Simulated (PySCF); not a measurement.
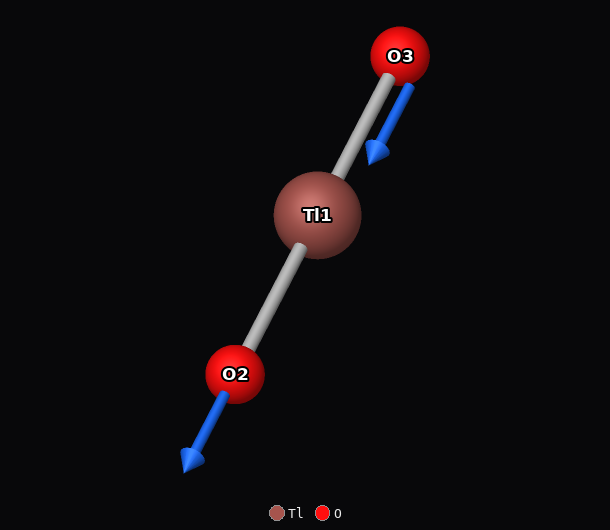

The arrows show one normal mode. The species has charge −1 and is a spin singlet. Harmonic vibrations computed with RKS-based PBE0, Tl def2-TZVPD with ECP60, O def2-TZVPD; scalar-relativistic core potentials; density fitting (PySCF 2.14.0) at a stationary point of the same level.

> Describe the motion.

Mostly out-of-phase stretching of 2 Tl–O bonds.

> At what wavenumber does it lie?

736 cm⁻¹, symmetry σu+ in D∞h, infrared intensity 254 km/mol; it is mode 4 of 4 counted from the lowest.

Timing: the PySCF run behind this (3 atoms in its input) took 15 s on 4 threads (processor not recorded).
